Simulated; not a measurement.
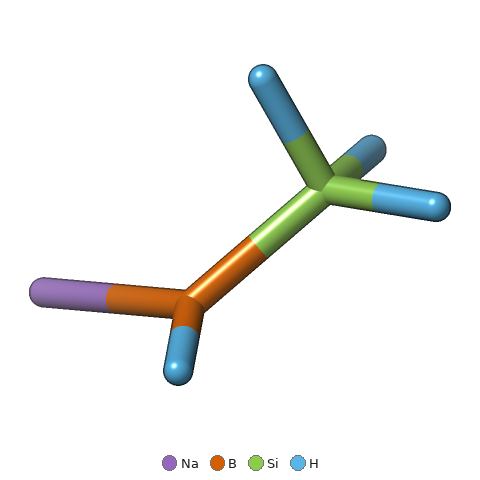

The geometry was computed by an optimisation with PBE-D4/def2-SVP. No frequency run is at hand to confirm it as a minimum. Method: RKS PBE-D4/def2-SVP.

### What is the dispersion correction?

−11.7 kJ/mol.

### Estimate the dipole moment.

5.86 D.

Timing: the run behind this (7 atoms in its input) took 54 s (wall time) on 2 threads of Arm Neoverse V1. The host was shared, so the time is rough. The program was a development build.
